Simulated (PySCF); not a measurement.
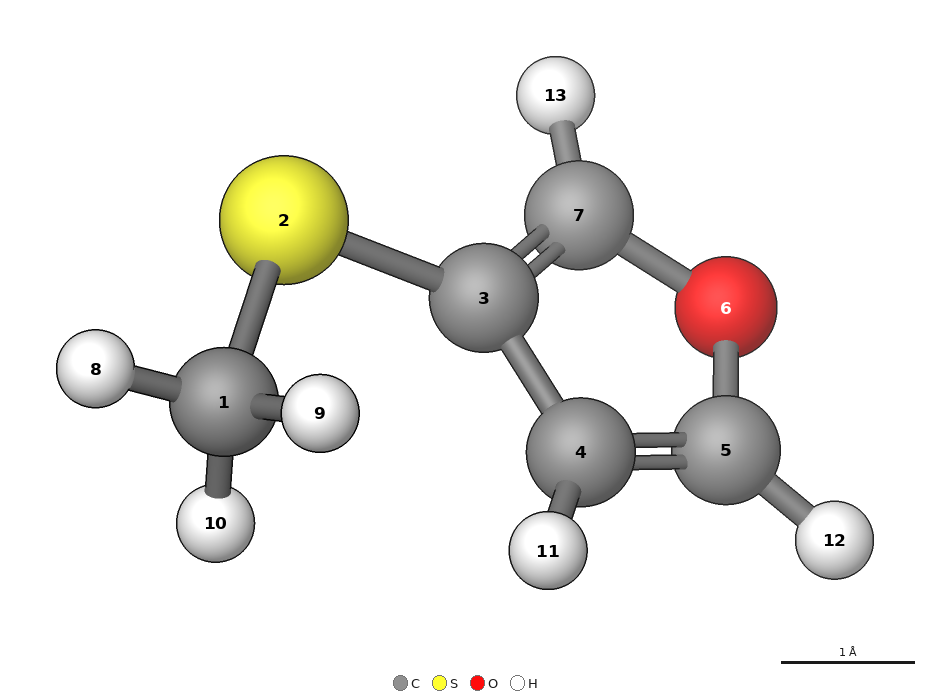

The atoms are numbered. Geometry: an end point of a reaction path computed with GFN2-xTB.

Give these bond angles: C1–S2–C3, S2–C1–H9, S2–C1–H10, S2–C3–C4, S2–C3–C7, C3–C4–C5, C3–C4–H11, C4–C5–O6, C4–C5–H12, C5–C4–H11, O6–C5–H12, O6–C7–H13.

```tsv
angle	degrees
C1–S2–C3	100.9
S2–C1–H9	109.8
S2–C1–H10	109.6
S2–C3–C4	129.3
S2–C3–C7	124.9
C3–C4–C5	105.6
C3–C4–H11	127.8
C4–C5–O6	111.1
C4–C5–H12	131.4
C5–C4–H11	126.7
O6–C5–H12	117.5
O6–C7–H13	118.2
```

The PBE0/pcSseg-1 NMR shielding run behind this (13 atoms in its input) took 15 s (wall time) on one thread of Intel Xeon Platinum 8559C, with a peak memory of 0.75 GiB. The host was shared with other jobs.
